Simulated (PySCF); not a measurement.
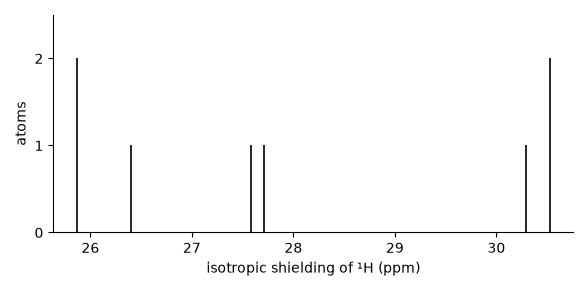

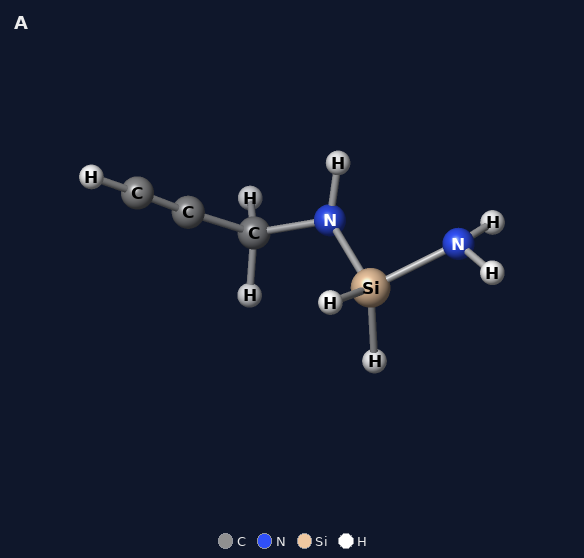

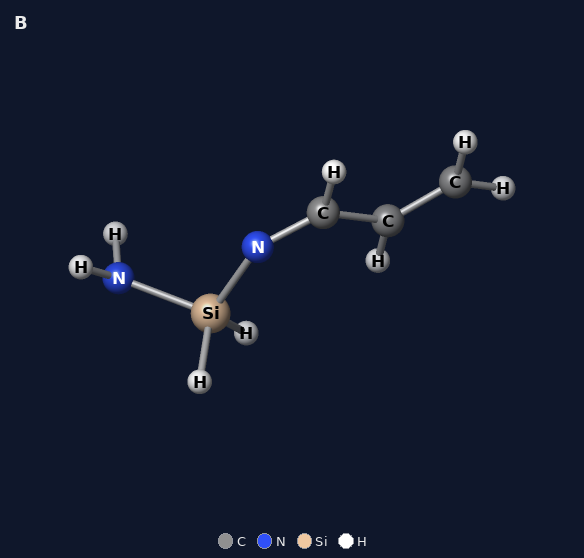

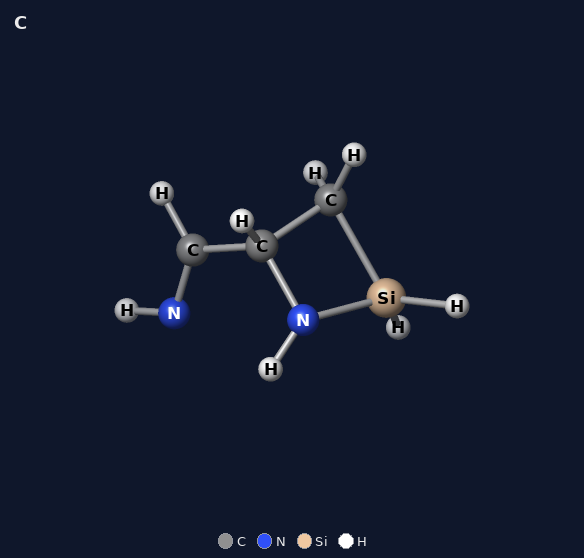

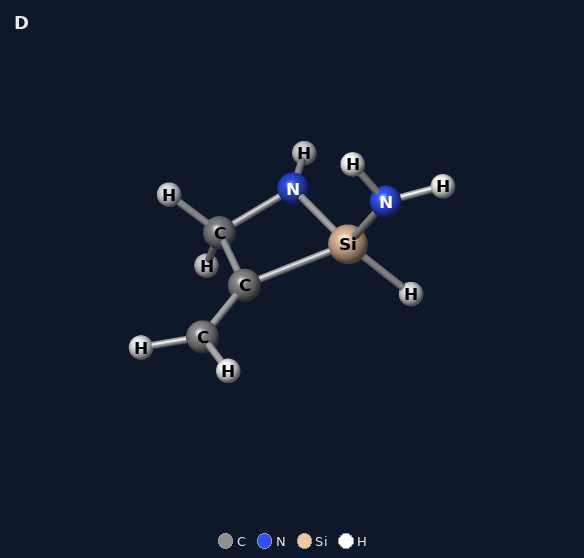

The sticks are computed shieldings of one of the molecules, for one fixed geometry (GFN2-xTB) with near-equal lines merged to their mean. Low shielding means a high chemical shift. Method: GIAO PBE0/pcSseg-1 NMR shielding, non-relativistic, gas phase (PySCF 2.14.0).

**Which molecule gives this pattern?**

D, `C=C1CN[Si@H]1N`. Its 8 H atoms give lines at 25.87 (2 atoms), 26.40, 27.59, 27.71, 30.29, 30.53 (2 atoms) ppm.

The geometry is semi-empirical. Around Si such bond lengths and angles can be off by a tenth of an ångström or more and by several degrees, and values that hang on the shape move with them.

Run times: 4 timed runs behind this (PBE0/pcSseg-1 NMR shielding; inputs of 14 atoms) took 30 to 39 s of wall time each, on one thread of Arm Neoverse N1. The hosts were shared with other jobs, which can slow a run.
